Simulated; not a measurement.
## Run report: TaO, single-point calculation

- system: TaO (Pnma, 8 atoms in the cell)
- method: DFT PBE, scalar-relativistic, plane waves, PAW, spin-polarised

The structure was made by swapping elements on the sites of another compound; it need not be a known phase. It belongs to a series of runs on one base structure; here: MnP type (Pnma, No. 62). Figures and captions count atoms from 1; the log counts them from 0 in places.

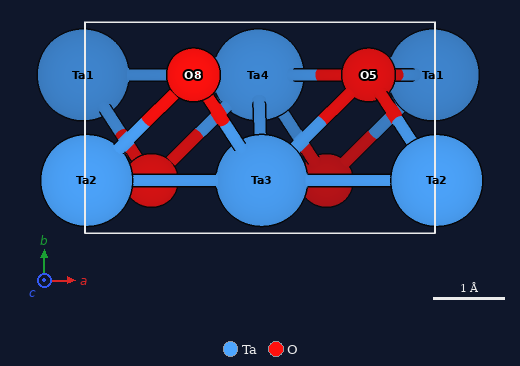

Fig. 1: The structure (ball-and-stick view of the cell of the calculation, along the c axis; atoms are numbered from 1 in the order of the input).

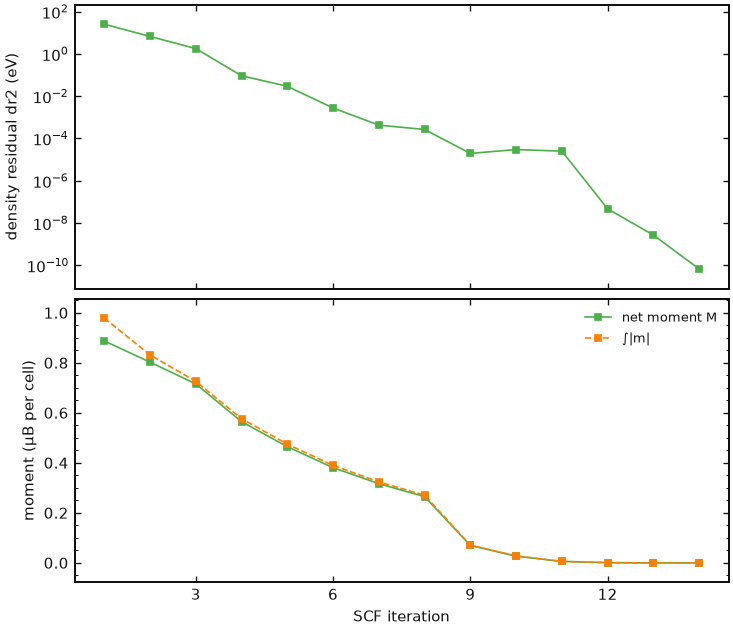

Fig. 2: Convergence of the self-consistent field: density residual dr2 and magnetic moment against the SCF iteration. The residual falls almost steadily, with no more than small rises. The net moment goes from 0.9 to 0.0 μB per cell, and ∫|m| falls to zero.

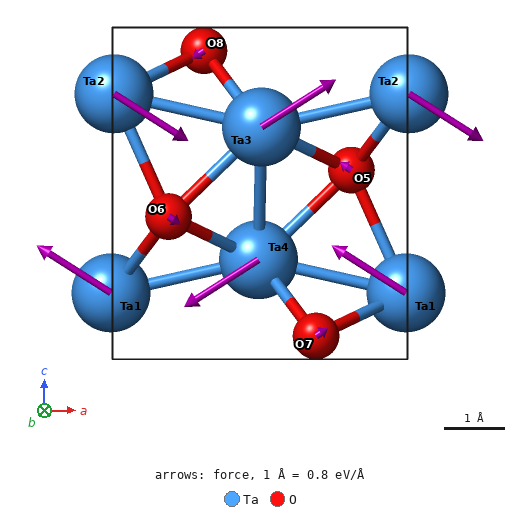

Fig. 3: Forces on the atoms as pink arrows (ball-and-stick view of the cell of the calculation, along the b axis; atoms are numbered from 1 in the order of the input). The largest act on all 4 Ta atoms (1.19 eV/Å). The geometry is not a stationary point of this energy.

These pictures come from the run below.

**The input**
```yaml
crystal:
  lattice:
    - [4.9501035758, 0.0, 0.0]
    - [0.0, 2.9860605791, 0.0]
    - [0.0, 0.0, 5.5674548962]
  atoms:
    - { symbol: Ta, position: [0.995, 0.75, 0.2], spin: 1.0 }
    - { symbol: Ta, position: [0.005, 0.25, 0.8], spin: 1.0 }
    - { symbol: Ta, position: [0.505, 0.25, 0.7], spin: 1.0 }
    - { symbol: Ta, position: [0.495, 0.75, 0.3], spin: 1.0 }
    - { symbol: O, position: [0.81, 0.75, 0.57] }
    - { symbol: O, position: [0.19, 0.25, 0.43] }
    - { symbol: O, position: [0.69, 0.25, 0.07] }
    - { symbol: O, position: [0.31, 0.75, 0.93] }
basis:
  ecutwfc: 420
kpoints:
  mp_grid: { grid: [4, 6, 4] }
hamiltonian:
  xc: pbe
scf:
  occupations: { method: gaussian, width: 0.1 }
  lower_state_search: "off"
output:
  forces: true
  stress: true
  eigenvalues: true
  populations: true
magnetization:
  spin_polarized: true
```

Run as:
```bash
dft run input.yaml --threads 1 --pin off --max-ram 2560MiB --backend cpu --events-out ev --progress --plain --runs-dir out
```

**Output**
```
Engine: dft, x86_64-unknown-linux-gnu
Pseudopotentials: kind: paw
Pseudopotential: Ta, paw, valence charge 13, recommended cutoff 420 eV (normal), Ta.paw
Pseudopotential: O, paw, valence charge 6, recommended cutoff 420 eV (normal), O.paw
Functional definition: PBE
  parameter kappa = 0.804
  parameter beta = 0.06672455060314922
  exchange = pbe_x(kappa = kappa, mu = beta*pi^2/3)
  correlation = pbe_c(beta = beta)
Crystal: 8 atoms, lattice volume = 82.294 Å³
Basis set: ecut = 420 eV, 1615 PW (Γ), exchange–correlation on 72×40×80 points (8 copies of the dense FFT grid, shifted against one another)
Bands: 48, of which v1, the nominal top of the filled ones, is band 38 counted from 1 (37 counted from 0)
Symmetry: 8 space group operations
Space group: Pnma (ITA 62), of the structure as read, at distance tolerance 4.3e-5 Å
Magnetic group: BNS 62.441 (UNI 539), of the structure as read, at distance tolerance 4.3e-5 Å
k-points: 36 of 96
Non-local potential: Ta, projectors of the file, l = 0: 3, l = 1: 2, l = 2: 2, l = 3: 1
Non-local potential: O, projectors of the file, l = 0: 2, l = 1: 2, l = 2: 1
PAW form: soft (Blöchl's): semilocal exchange-correlation on the pseudo side does not see the compensation charge
PAW one-centre angular grid: Ta, 590 points (default); XC on 64 Gauss nodes
PAW one-centre angular grid: O, 110 points (default); XC on 64 Gauss nodes
Initial density: superposition of atomic densities (chi_scale 0.1, normalization cell, long waves kept (reshape's long-wave potential 0.00 eV rms))
Starting moments: Σ|m| = 4 μB on 4 of 8 sites
Initial wavefunctions: pseudopotential atomic-orbital guess
Functional: x = pbe(κ = 0.804, μ = 0.2195149727645171), c = pbe(β = 0.06672455060314922)
SCF iter   1: F=—  HF=-41999.620929 eV  |F-HF|=—  |Δ(HF+E_count)|=         —  Δρ=9.77e-2 (↑7.55e-2 ↓9.77e-2)  dr2=2.52e1  dr2_m=1.09e0  M=0.888 μB ∫|m|=0.979 μB  β_m=0.30  ethr=3.10e-3  ⟨swp⟩=5.4  Hψ=13486  notcnv=0
preconditioner: auto → Kerker (q_TF=auto, 2.692 Å⁻¹)  [metal: Δε(μ)=0.006 eV  Ē_g=10.106 eV  σ=0.100 eV  W_gap=0.03  n_scr=26 (ndim 8)  ℏωp=27.2 eV  f_vac=0.000  D(μ)=3.21/eV (n_scr^D=26)]
spin=Collinear: Kerker preconditioning applied to the charge; magnetization (m = ρ↑ − ρ↓) channel mixes plain (no charge-response kernel on spin).
SCF iter   2: F=—  HF=-41996.033861 eV  |F-HF|=—  |Δ(HF+E_count)|=    3.59e0  Δρ=5.32e-2 (↑3.46e-2 ↓5.32e-2)  dr2=6.63e0  dr2_m=5.68e-1  M=0.803 μB ∫|m|=0.832 μB  β_m=0.30  ethr=3.10e-3  ⟨swp⟩=3.0  Hψ=6494  notcnv=0  defer=218
SCF iter   3: F=—  HF=-41995.040562 eV  |F-HF|=—  |Δ(HF+E_count)|=   9.93e-1  Δρ=3.16e-2 (↑2.36e-2 ↓3.16e-2)  dr2=1.77e0  dr2_m=3.04e-1  M=0.716 μB ∫|m|=0.726 μB  β_m=0.30  ethr=3.10e-3  ⟨swp⟩=2.5  Hψ=5594  notcnv=0  defer=225
SCF iter   4: F=—  HF=-41994.481070 eV  |F-HF|=—  |Δ(HF+E_count)|=   5.59e-1  Δρ=1.85e-2 (↑1.85e-2 ↓1.42e-2)  dr2=9.15e-2  dr2_m=1.70e-1  M=0.565 μB ∫|m|=0.577 μB  β_m=0.30  ethr=2.33e-3  ⟨swp⟩=3.6  Hψ=6344  notcnv=0  defer=231
SCF iter   5: F=—  HF=-41994.533260 eV  |F-HF|=—  |Δ(HF+E_count)|=   5.22e-2  Δρ=1.28e-2 (↑1.28e-2 ↓1.10e-2)  dr2=2.90e-2  dr2_m=9.49e-2  M=0.465 μB ∫|m|=0.475 μB  β_m=0.30  ethr=1.20e-4  ⟨swp⟩=1.7  Hψ=4302  notcnv=0  defer=222
SCF iter   6: F=—  HF=-41994.568661 eV  |F-HF|=—  |Δ(HF+E_count)|=   3.54e-2  Δρ=8.74e-3 (↑8.26e-3 ↓8.74e-3)  dr2=2.74e-3  dr2_m=5.35e-2  M=0.381 μB ∫|m|=0.390 μB  β_m=0.30  ethr=3.82e-5  ⟨swp⟩=2.2  Hψ=4839  notcnv=0  defer=222
SCF iter   7: F=—  HF=-41994.580734 eV  |F-HF|=—  |Δ(HF+E_count)|=   1.21e-2  Δρ=6.44e-3 (↑6.36e-3 ↓6.44e-3)  dr2=4.23e-4  dr2_m=3.06e-2  M=0.317 μB ∫|m|=0.324 μB  β_m=0.30  ethr=3.61e-6  ⟨swp⟩=2.2  Hψ=4712  notcnv=0  defer=222
Mixer restart at iter 7: flushing history
spin-set hold released at iteration 7 (site moments contracting): the magnetisation degrees of freedom join the quasi-Newton model from the next iteration; the mixer history was flushed
SCF iter   8: F=—  HF=-41994.588317 eV  |F-HF|=—  |Δ(HF+E_count)|=   7.58e-3  Δρ=4.91e-3 (↑4.83e-3 ↓4.91e-3)  dr2=2.63e-4  dr2_m=1.77e-2  M=0.265 μB ∫|m|=0.271 μB  β_m=0.65  ethr=5.56e-7  ⟨swp⟩=2.0  Hψ=4568  notcnv=0  defer=222
SCF iter   9: F=—  HF=-41994.601083 eV  |F-HF|=—  |Δ(HF+E_count)|=   1.28e-2  Δρ=6.13e-4 (↑6.11e-4 ↓6.13e-4)  dr2=1.94e-5  dr2_m=2.76e-4  M=0.070 μB ∫|m|=0.071 μB  β_m=0.82  ethr=3.46e-7  ⟨swp⟩=3.1  Hψ=6902  notcnv=0  defer=222
SCF iter  10: F=—  HF=-41994.601718 eV  |F-HF|=—  |Δ(HF+E_count)|=   6.35e-4  Δρ=2.68e-4 (↑2.68e-4 ↓2.50e-4)  dr2=2.95e-5  dr2_m=4.16e-5  M=0.027 μB ∫|m|=0.028 μB  β_m=0.91  ethr=2.55e-8  ⟨swp⟩=3.0  Hψ=6933  notcnv=0  defer=222
SCF iter  11: F=—  HF=-41994.601802 eV  |F-HF|=—  |Δ(HF+E_count)|=   8.41e-5  Δρ=1.36e-4 (↑9.16e-5 ↓1.36e-4)  dr2=2.48e-5  dr2_m=2.37e-6  M=0.006 μB ∫|m|=0.006 μB  β_m=0.78  ethr=2.55e-8  ⟨swp⟩=2.6  Hψ=6669  notcnv=0  defer=222
SCF iter  12: F=—  HF=-41994.601801 eV  |F-HF|=—  |Δ(HF+E_count)|=   1.07e-6  Δρ=2.46e-5 (↑2.46e-5 ↓2.28e-5)  dr2=4.66e-8  dr2_m=4.10e-7  M=0.001 μB ∫|m|=0.001 μB  β_m=0.89  ethr=2.55e-8  ⟨swp⟩=2.0  Hψ=4811  notcnv=0  defer=222
iter 13 did not close the SCF: its close was put off for a magnetic moment that had not settled (scf_convergence_deferred on its scf_iter line)
SCF iter  13: F=-41994.601802 eV  HF=-41994.601802 eV  |F-HF|=4.37e-10  |Δ(HF+E_count)|=   5.16e-7  Δρ=2.16e-6 (↑2.16e-6 ↓1.29e-6)  dr2=2.66e-9  dr2_m=1.60e-9  M=-0.000 μB ∫|m|=0.000 μB  β_m=0.94  ethr=6.13e-11  ⟨swp⟩=12.6  Hψ=15411  notcnv=0
SCF iter  14: F=-41994.601802 eV  HF=-41994.601802 eV  |F-HF|=1.24e-10  |Δ(HF+E_count)|=   2.22e-9  Δρ=3.35e-7 (↑3.35e-7 ↓3.28e-7)  dr2=6.64e-11  dr2_m=6.64e-11  M=-0.000 μB ∫|m|=0.000 μB  ethr=3.50e-12  ⟨swp⟩=1.0  Hψ=9224  notcnv=0
WARN: the starting moments were not kept: the SCF closed with an absolute magnetisation of 2.4e-5 μB, where they sum to 4 μB in size (4 sites). That is at most 0.1 of that sum. Measured as dr2_m measures the in/out step, that magnetisation stands 3.3e-11 eV from none, at or under the dr2_threshold of 1.0e-7 eV: it is no larger than a step whose dr2_m would equal this threshold. The system may hold no moment; this SCF shows only that its start led to no more than that. To try another start: raise the starting moments (crystal.atoms[].spin, magnetization.per_species, magnetization.initial_magnetization, or on a non-collinear deck that types none of these the spinor_matrix: blocks that start its atoms; where the total moment is fixed, keep their sum and leave initial_magnetization as it is; typed ones take the place of any that the run laid by itself, positive ones on a crystal's lanthanoids without a Hubbard term where scf.initial_density.shell_occupations: [] is typed) or, if the notice of its spin-set hold's release reads "site moments contracting" or "site moments show no strong build", lengthen the hold (scf.mixing.spin_hold: { on: { confirm: 4 } }). Each may lead to a state that holds a moment. A second SCF, from the converged charge density, with the starting moments and any scf.initial_density.shell_occupations laid on it anew, would have followed, and was not run: the deck does not ask for one (magnetization.retry_lost_moments is false, the default). To let it run, set magnetization.retry_lost_moments: true and run the deck again, where that key's refused combinations let it; where memory then withholds it, that run's warning says so.
SCF 1 converged in 14 iterations: F = -41994.601802 eV  dr2 = 6.64e-11
  greatest PAW one-centre occupation: 0.999 electrons in one spin orbital (limit 2), on the Ta atom at site 3 (counted from 0), in its partial waves of l = 0
SCF converged after 14 iterations
Magnetization: -0.0000 μB (38.0000 up, 38.0000 down)
Absolute magnetization: 0.0000 μB (∫|ρ↑−ρ↓|, with the PAW one-centre terms)
Spin contamination: 0.0000 ħ² per cell (⟨S²⟩ above its minimum at these occupations)
Per-site moments (μB) at R_I (Å): [(-2.1930427897113485e-6, 0.8934231119606821), (-2.193042789855752e-6, 0.8934231119606821), (-2.1930427898963194e-6, 0.8934231119606821), (-2.193042789694133e-6, 0.8934231119606822), (1.9812279480340098e-7, 0.8934231119606822), (1.981227946800988e-7, 0.8934231119606821), (1.9812279476168117e-7, 0.8934231119606821), (1.981227948382606e-7, 0.8934231119606821)]
Free energy (F): -41994.601802 eV
Harris-Foulkes:  -41994.601802 eV  (|F-HF|=1.24e-10)
Internal energy: -41994.577508 eV  (E = F + TS)
E sigma→0 (E₀):  -41994.589655 eV
Entropy (-TS):   -0.024294 eV (-3.037 meV/atom)
Fermi energy:    22.198243 eV
--- Per-component energies (eV) ---
  E_band       = -120.625753
  E_kinetic    = 2214.975641
  E_local      = -2755.071083  (includes V_loc(G=0)·N_el)
  E_nonlocal   = 261.155221
  E_hartree    = 985.868100
  E_xc         = -1181.236752
  E_vxc        = -1209.690636  (∫ρ·V_xc dr)
  E_paw        = -34226.103226  (= ΣΔE_a)
  E_vpaw       = -603.741405  (= ΣTr[D̂ρ^β])
  E_aug_tail   = 0.010148  (compensation charges beyond the density's cutoff)
  E_ewald      = -7294.175555
  E_smearing   = -0.024294  (= −TS)
  E_closure    = 0.000000  (closes the sum)
  Σ components = -41994.601802   (vs F -41994.601802, Δ=0.00e0)
--- Forces (eV/Å), atoms counted from 1 ---
  atom   1  Ta    -1.00216277     0.00000000     0.63664121
  atom   2  Ta     1.00216277    -0.00000000    -0.63664121
  atom   3  Ta     1.00216277    -0.00000000     0.63664121
  atom   4  Ta    -1.00216277    -0.00000000    -0.63664121
  atom   5  O     -0.15879706     0.00000000     0.10450083
  atom   6  O      0.15879706     0.00000000    -0.10450083
  atom   7  O      0.15879706    -0.00000000     0.10450083
  atom   8  O     -0.15879706     0.00000000    -0.10450083
  max |Σ_I F_I| component: 2.22e-16 eV/Å
--- Stress (GPa, compression-positive) ---
       71.194500       0.000000      -0.000000
        0.000000      24.470704       0.000000
       -0.000000       0.000000      37.910626
  P = ⅓ Tr σ = 44.5253 GPa (445.253 kbar)
--- Band table (eV; the first three rows and the last of 72) ---
  k-point 0 ↑: bands = ["-46.7498", "-46.6312", "-46.5308", "-46.4137", "-14.7997", "-14.4895", "-14.0962", "-13.7508", "-13.2990", "-13.0036", "-12.9441", "-12.9079", "-12.7568", "-12.6686", "-12.4907", "-12.2873", "-1.0680", "-0.0303", "0.3925", "1.0073", "11.4795", "11.7086", "13.1292", "13.2301", "13.5009", "13.9224", "14.1551", "14.1916", "15.1969", "15.4008", "15.8231", "16.0323", "17.3408", "17.9487", "20.2115", "20.2263", "21.0531", "21.4890", "21.5810", "21.7608", "21.9429", "23.0812", "23.4257", "23.8841", "23.9727", "25.4376", "25.5001", "25.6211"]
  k-point 1 ↑: bands = ["-46.7376", "-46.6596", "-46.5027", "-46.4256", "-14.7569", "-14.5369", "-14.0127", "-13.7462", "-13.2710", "-13.0920", "-12.9553", "-12.8591", "-12.8261", "-12.6942", "-12.4582", "-12.3142", "-0.8535", "-0.0124", "0.3258", "0.8643", "11.3302", "12.5568", "12.8537", "13.1167", "13.6334", "13.8737", "13.9514", "14.3945", "14.9137", "15.2223", "15.6206", "15.8037", "17.6297", "17.9055", "19.6693", "20.3197", "21.2359", "21.2380", "21.4448", "22.1321", "22.3039", "23.2817", "23.7967", "23.9385", "24.3393", "24.4059", "25.5195", "26.0041"]
  k-point 2 ↑: bands = ["-46.7043", "-46.7043", "-46.4584", "-46.4584", "-14.6497", "-14.6497", "-13.8336", "-13.8336", "-13.1952", "-13.1952", "-12.9505", "-12.9505", "-12.7634", "-12.7634", "-12.3832", "-12.3832", "-0.3666", "-0.3666", "0.5395", "0.5395", "11.8996", "11.8996", "13.3453", "13.3453", "13.8262", "13.8262", "13.8790", "13.8790", "15.0824", "15.0824", "15.4085", "15.4085", "17.9133", "17.9133", "19.4355", "19.4355", "21.3772", "21.3772", "22.4390", "22.4390", "22.7217", "22.7217", "23.9234", "23.9234", "24.2619", "24.2619", "25.7762", "25.7762"]
  k-point 35 ↓: bands = ["-46.5499", "-46.5499", "-46.5499", "-46.5499", "-13.9789", "-13.9789", "-13.9789", "-13.9789", "-13.5144", "-13.5144", "-13.5144", "-13.5144", "-12.9024", "-12.9024", "-12.9024", "-12.9024", "0.2404", "0.2404", "0.2404", "0.2404", "12.3357", "12.3357", "12.3357", "12.3357", "13.7967", "13.7967", "13.7967", "13.7967", "14.5978", "14.5978", "14.5978", "14.5978", "19.7813", "19.7813", "19.7813", "19.7813", "23.3659", "23.3659", "23.3659", "23.3659", "24.1835", "24.1835", "24.1835", "24.1835", "26.1820", "26.1820", "26.1820", "26.1820"]
--- Löwdin populations: 8 sites ---
  site symbol       q [e]    m [muB]
     0     Ta     12.3668    -0.0000
     1     Ta     12.3668    -0.0000
     2     Ta     12.3668    -0.0000
     3     Ta     12.3668    -0.0000
     4      O      6.5501     0.0000
     5      O      6.5501     0.0000
     6      O      6.5501     0.0000
     7      O      6.5501     0.0000
  spilling = 0.004371 (of n_electrons = 76.000000)
```

**File populations.tsv**
```
# site	symbol	l	j	q_up	q_dn
# orbitals = lowdin
# n_electrons = 76.000000
# spilling = 0.004371
0	Ta	0_5S	-	0.968030	0.968030
0	Ta	0_6S	-	0.250309	0.250309
0	Ta	1_5P	-	2.979374	2.979374
0	Ta	2_5D	-	1.985690	1.985695
1	Ta	0_5S	-	0.968030	0.968030
1	Ta	0_6S	-	0.250309	0.250309
1	Ta	1_5P	-	2.979374	2.979374
1	Ta	2_5D	-	1.985690	1.985695
2	Ta	0_5S	-	0.968030	0.968030
2	Ta	0_6S	-	0.250309	0.250309
2	Ta	1_5P	-	2.979374	2.979374
2	Ta	2_5D	-	1.985690	1.985695
3	Ta	0_5S	-	0.968030	0.968030
3	Ta	0_6S	-	0.250309	0.250309
3	Ta	1_5P	-	2.979374	2.979374
3	Ta	2_5D	-	1.985690	1.985695
4	O	0_2S	-	0.852802	0.852803
4	O	1_2P	-	2.422269	2.422269
5	O	0_2S	-	0.852802	0.852803
5	O	1_2P	-	2.422269	2.422269
6	O	0_2S	-	0.852802	0.852803
6	O	1_2P	-	2.422269	2.422269
7	O	0_2S	-	0.852802	0.852803
7	O	1_2P	-	2.422269	2.422269
```

**Summary**

```csv
quantity,value
outcome,converged
space group (tolerance 0.01 Å),Pnma (62)
electrons treated,76
free energy,−41994.6018 eV
Fermi energy,22.198 eV
gap on the k-point mesh,none (metallic)
net moment of the cell,0.00 μB
integrated absolute moment,0.00 μB
pressure,44.53 GPa
largest force (length of the vector),1.187 eV/Å
hardware,"1 thread of Intel Xeon (Granite Rapids), 192 GiB of memory available, shared host"
wall time,14 s
peak memory,0.5 GiB
```

Warnings of the run: some starting moments were not kept. Spin–orbit coupling is left out, which matters for Ta.
